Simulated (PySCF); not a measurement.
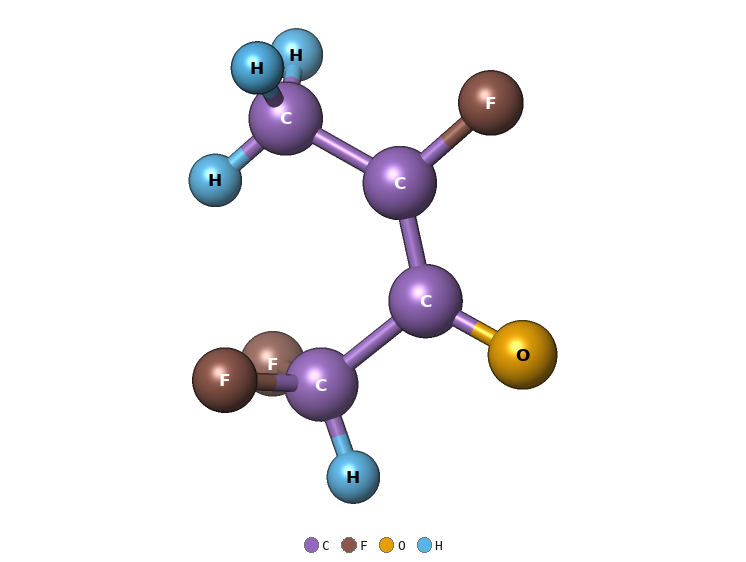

Charge −1, singlet. The computed structure is the end point of a GFN2-xTB optimisation. No frequency run is at hand to confirm it as a minimum. Level of theory: CAM-B3LYP/def2-SVPD, gas phase (PySCF 2.14.0).

Predict the main results.

The species is C4H4F3O(-) (`C/C(F)=C(/[O-])C(F)F`).
- HOMO energy (Kohn–Sham orbital): −1.58 eV
- mean static polarisability: 66.3 bohr³

Run time: the TDDFT CAM-B3LYP/def2-SVPD run behind this (12 atoms in its input) took 30 s of wall time on one thread (processor not recorded).
